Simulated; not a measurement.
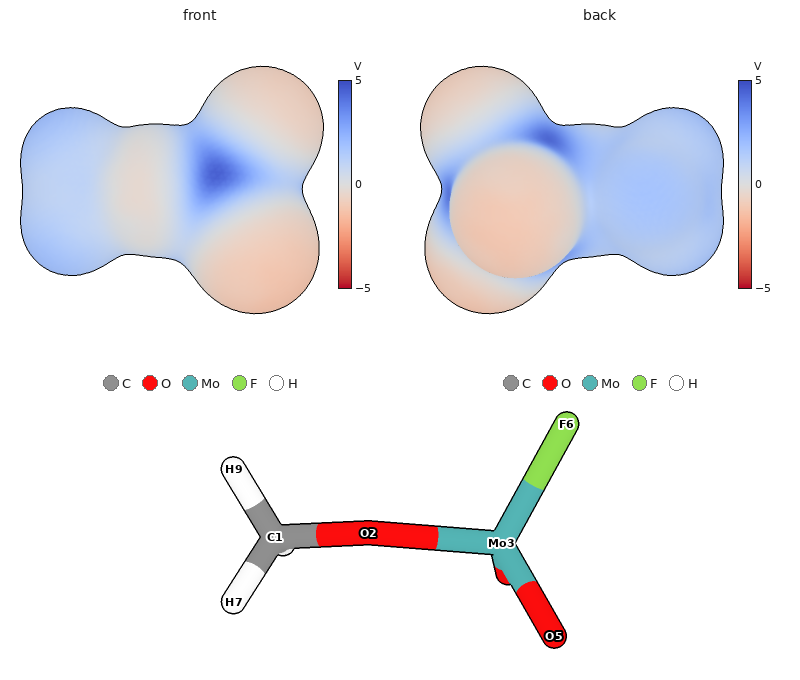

*CH3FMoO3. The molecular electrostatic potential painted on the density surface at 0.004 e/bohr³, seen from the front and from behind; red is negative and blue positive. The bare structure is drawn below in the same view.*

Geometry: PBE0-D4/def2-TZVP; core potentials replace the inner electrons of Mo.

All numbers below come from RKS PBE0-D4/def2-TZVPP.

```xyz
9

C     0.1973   -1.2191    0.9644
O     0.4710    0.0758    0.4777
Mo   -0.0995    1.1675   -0.8845
O    -1.1793    0.3143   -1.8354
O     1.2075    1.5920   -1.8398
F    -0.9079    2.6798   -0.1942
H     1.0914   -1.8361    0.8528
H    -0.6331   -1.6748    0.4187
H    -0.0592   -1.1457    2.0234
```

Question: Which sites attract a positive test charge, and which a negative one?

Answer: A positive charge is drawn to the negative regions and a negative charge to the positive ones. The most negative region (about −1.2 V) lies over O5, the most positive (about +4.2 V) over Mo3. O5 is a likely acceptor of a hydrogen bond.

Time and hardware: the PBE0-D4/def2-TZVPP single point behind this (9 atoms in its input) took 3.7 s on 4 threads of Arm Neoverse V1. Command: `dft run in.yaml --threads 4 --pin off --events-out ev --progress --plain --max-ram 10444MiB`. The host was shared, and the program was a development build.
